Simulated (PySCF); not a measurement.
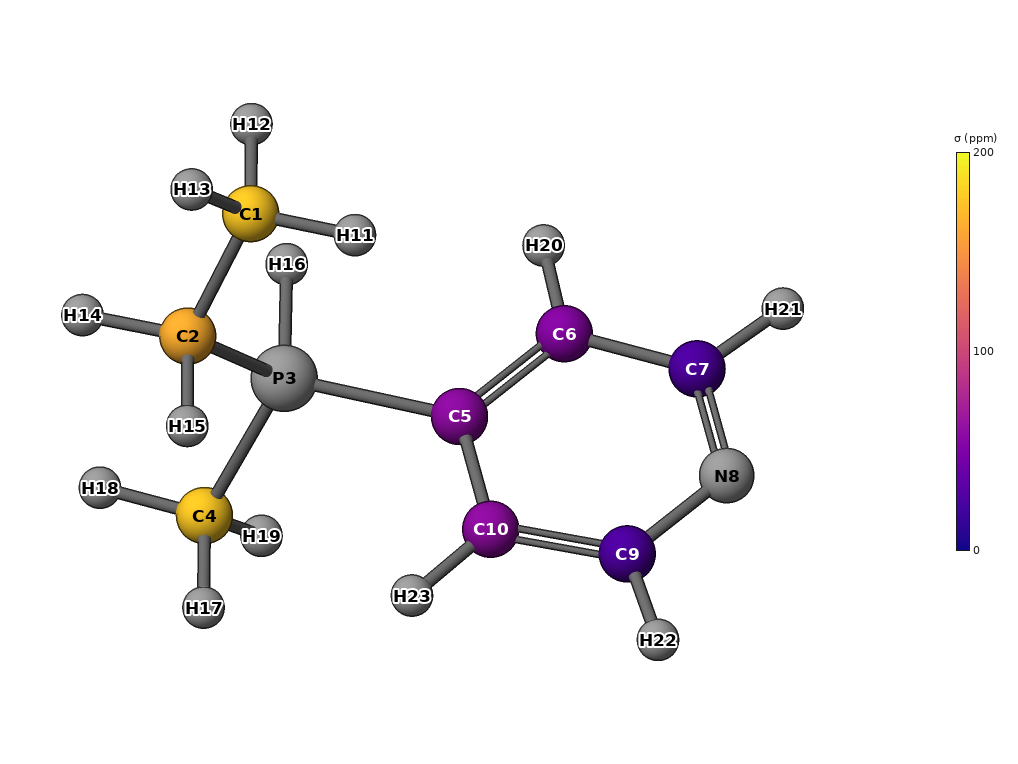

Atoms are coloured by their isotropic NMR shieldings (C only, the others grey). State: charge +1, singlet. Computed geometry: GFN2-xTB optimisation. No frequency run is at hand to confirm it as a minimum. Method: GIAO PBE0/pcSseg-1 NMR shielding, non-relativistic, gas phase (PySCF 2.14.0).

> Which C atom is the most shielded (lowest chemical shift)?

C4 (177.5 ppm).

> Which C atom is the least shielded (highest chemical shift)?

C7 (26.6 ppm).

> How wide is the range of C shifts?

150.9 ppm.

Give the isotropic NMR shieldings of the C atoms atom by atom.

```tsv
atom	σ (ppm)
C1	177.4
C2	164.5
C4	177.5
C5	59.9
C6	56.1
C7	26.6
C9	26.7
C10	60.6
```

The geometry is semi-empirical. Around P such bond lengths and angles can be off by a tenth of an ångström or more and by several degrees, and values that hang on the shape move with them.

The PBE0/pcSseg-1 NMR shielding run behind this (23 atoms in its input) took 2.3 min (wall time) on one thread (processor not recorded).
